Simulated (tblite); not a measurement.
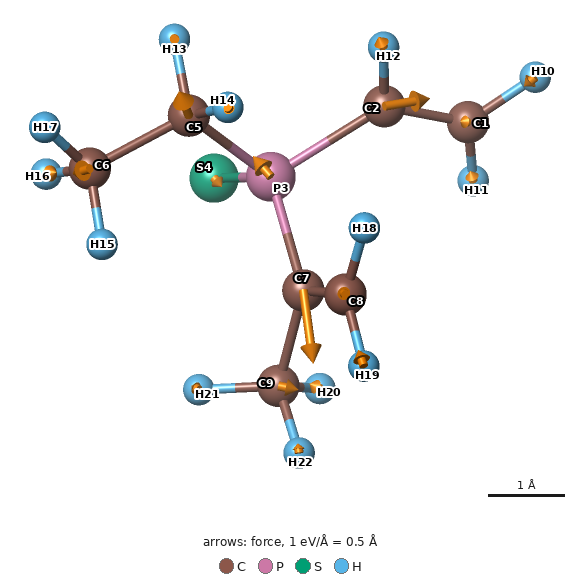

Starting geometry of C$_{7}$H$_{13}$PS with the computed forces as orange arrows. The picture is a ball-and-stick view, seen at a tilt.

Theory: tblite 0.8.0, GFN2-xTB geometry optimisation, gas phase. 

Q: Is this structure relaxed? If not, where do the atoms go?

A: It isn't relaxed: the largest force vector, on C7, is 2.07 eV/Å. The final displacements have little in common with the starting forces (cosine between the two patterns 0.13). Over 97 geometry steps the energy falls by 19.7 kJ/mol. The largest move after the best rigid fit is that of H18, 0.44 Å. Largest moves by element: H 0.44 Å, C 0.26 Å, S 0.23 Å, P 0.14 Å. Near-neighbour distances that change, for instance: P3–C7 1.792 → 1.841 Å, C2–P3 1.794 → 1.824 Å, P3–C5 1.824 → 1.853 Å, C7–C9 1.511 → 1.490 Å. Bond angles that change, for instance: S4–P3–C7 121.7° → 114.5°, C2–P3–C7 100.1° → 105.1°, C8–C7–C9 120.4° → 125.3°.
